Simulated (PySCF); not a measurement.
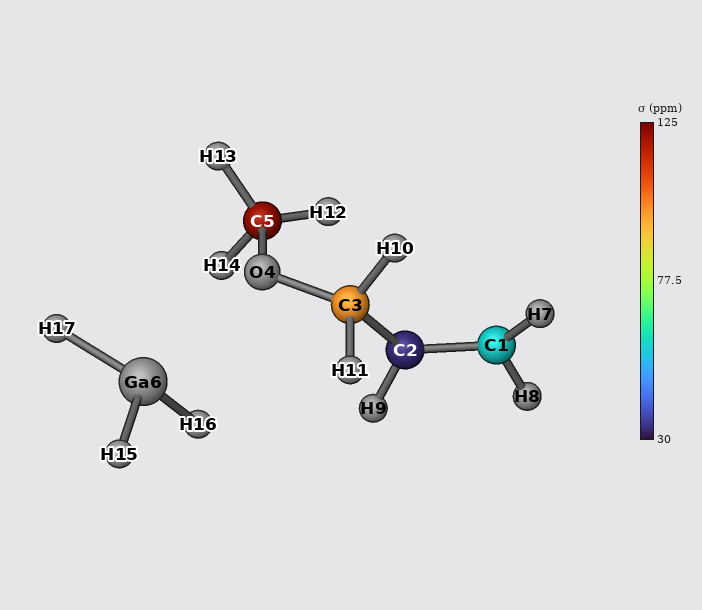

Atoms are coloured by their isotropic NMR shieldings (C only, the others grey). Geometry: a frame of a GFN2-xTB molecular-dynamics simulation, not a minimum. Method: GIAO PBE0/pcSseg-1 NMR shielding, non-relativistic, gas phase (PySCF 2.14.0).

Give the isotropic NMR shieldings of the C atoms atom by atom.

```json
{"atom": "C1", "σ (ppm)": "58.2"}
{"atom": "C2", "σ (ppm)": "33.8"}
{"atom": "C3", "σ (ppm)": "97.8"}
{"atom": "C5", "σ (ppm)": "120.9"}
```

Time and hardware: the PBE0/pcSseg-1 NMR shielding run behind this (17 atoms in its input) needed 64 s (wall time) on one thread (processor not recorded).
